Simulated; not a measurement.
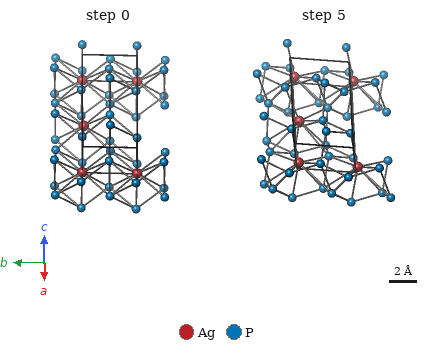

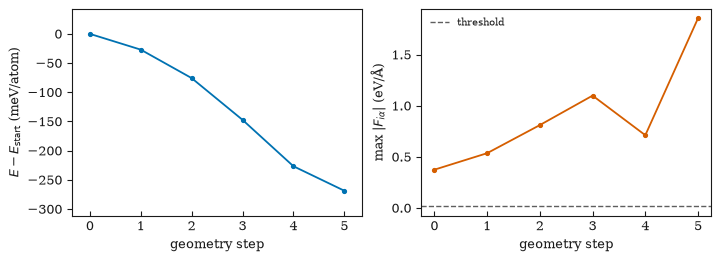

First and last geometry of a relaxation of a crystal of AgP$_{3}$ (built on the Cu3Au (L1_2)_221 type) (coarse preliminary run), with the history of the run. A ball-and-stick model of the cell of the calculation, seen from a free direction.

Method: DFT PBE, scalar-relativistic, plane waves, PAW.

The input:
```yaml
crystal:
  lattice:
    - [4.0288021162, -0.0224268375, 0.0192355517]
    - [-0.0224268375, 4.1153341698, 0.0371833662]
    - [0.0384711034, 0.0743667324, 7.9468086511]
  atoms:
    - { symbol: Ag, position: [0.9728030769, -0.0220757615, 0.5013239066] }
    - { symbol: Ag, position: [-0.011978145, 0.0015811996, 0.0013608218] }
    - { symbol: P, position: [0.0207769981, 0.489290186, 0.2471398641] }
    - { symbol: P, position: [0.003948926, 0.4971449375, 0.7518770747] }
    - { symbol: P, position: [0.5077044664, 0.0025853438, 0.2522338933] }
    - { symbol: P, position: [0.5028098884, 0.0218307012, 0.7592352927] }
    - { symbol: P, position: [0.5010726725, 0.511633165, -0.0078851511] }
    - { symbol: P, position: [0.5028621166, 0.4980102284, 0.494714298] }
basis:
  ecutwfc: 420
kpoints:
  mp_grid: { grid: [6, 6, 4] }
hamiltonian:
  xc: pbe
scf:
  occupations: { method: gaussian, width: 0.1 }
output:
  forces: true
  stress: true
  eigenvalues: true
relax:
  adjacent_minimum: "off"
  f_tol: 0.015
  max_steps: 120
  cell: { stress_tol: 0.15 }
```

Run as
```bash
dft run input.yaml --threads 1 --pin off --max-ram 2560MiB --backend cpu --events-out ev --progress --plain --runs-dir out
```

Question: Read the history and describe the run.

Answer: The run was cut off at its time limit before the relaxation converged, so the last structure is only a point on the way. P3 moves most relative to the cell: 0.70 Å roughly along [3 −1 −1]. Largest moves by element: P 0.70 Å, Ag 0.42 Å. The drawn cell changes as follows: a 4.029 → 4.182 Å (+3.8 %), b 4.116 → 4.448 Å (+8.1 %), c 7.947 → 7.628 Å (−4.0 %), α 88.9° → 84.7°, β 89.5° → 84.2°, γ 90.6° → 95.8°; the volume changes by +6.0 %. Among the contacts that change: P3–P5 2.972 → 4.181 Å, P4–P6 2.973 → 4.059 Å, P3–P7 2.929 → 3.990 Å, P4–P8 2.886 → 3.743 Å. New near contacts form: P3–P8 (2.78 → 2.06 Å). Among the angles between lasting bonds that change: Ag1–P6–Ag2 173.0° → 147.7°, Ag1–P4–Ag2 176.0° → 157.6°, Ag1–P5–Ag2 176.1° → 159.1°. The space group stays P1 (No. 1). After 5 geometry steps the energy has fallen by 269 meV per atom. The largest force component goes from 0.37 to 1.9 eV/Å. The pressure goes from −0.46 to 2.20 GPa. Cost: 5.9 min on 1 thread of Arm Neoverse V1, with other jobs on the host, peak memory 0.55 GiB.

```csv
step,"E − E(0), meV/atom","largest force component, eV/Å","pressure, GPa","volume, Å³/atom"
0,0.00,0.3742,-0.46,16.467
1,-27.04,0.5356,-0.42,16.458
2,-75.76,0.8106,-1.44,16.768
3,-147.28,1.0990,-2.44,17.199
4,-226.71,0.7116,-0.42,17.266
5,-268.67,1.8565,2.20,17.459
```
